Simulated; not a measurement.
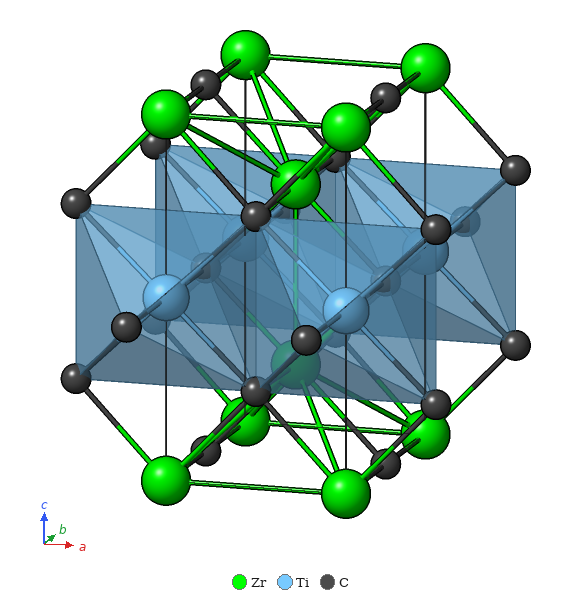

View slightly off an axis, drawn as a polyhedral model. Lines trace the edges of the conventional unit cell. Some atoms of the next cells are drawn as well.

Zr3TiC4, space group Pmmm (No. 47), a = 3.271 Å, b = 4.633 Å, c = 6.538 Å, α = 90.00°, β = 90.00°, γ = 90.00°. It goes back to a structure type filled with these elements by a generator (whether the compound takes this form wasn't checked). Earlier steps of the study, as a rule a relaxation of our own, may have changed the cell and positions, so they can lie some per cent off the listed ones. It went into a calculation with the program.

This one geometry was computed with an electronic-structure code (DFT, plane waves, PAW) at three levels of theory: r2SCAN, LDA and PBE.

**Which level gives the highest pressure at this volume, and what does that say about its equilibrium volume?**

Highest: r2SCAN (0.1 GPa) and PBE (0.0 GPa), which points to the largest equilibrium volume. Lowest, with the smallest volume: LDA (-10.3 GPa). Levels within 0.5 GPa of each other can't be told apart.

**How does the band gap change with the level of theory?**

All levels give a metal.

**Collect the results in a table.**

| level | cutoff (eV) | k-mesh of the run's cell | gap (eV) | pressure (GPa) |
| --- | --- | --- | --- | --- |
| r2SCAN | 500 | 12×8×6 | metal | 0.1 |
| LDA | 420 | 12×8×6 | metal | -10.3 |
| PBE | 420 | 12×8×6 | metal | 0.0 |

Gaps are taken on the k-mesh, the band path or extra points of each run.

Wall-clock times with 8 atoms in the input: PBE single point, 59 s; LDA single point, 63 s; r2SCAN single point, 66 s. They ran on 4 threads of Intel Xeon Platinum 8259CL (Skylake/Cascade Lake). Launch command: `dft run input.yaml --threads 4 --pin off --max-ram 8192MiB --backend cpu --events-out ev --progress --plain --runs-dir out`. This isn't a like-for-like benchmark. The hosts were shared, so the times are rough. The program was a development build.
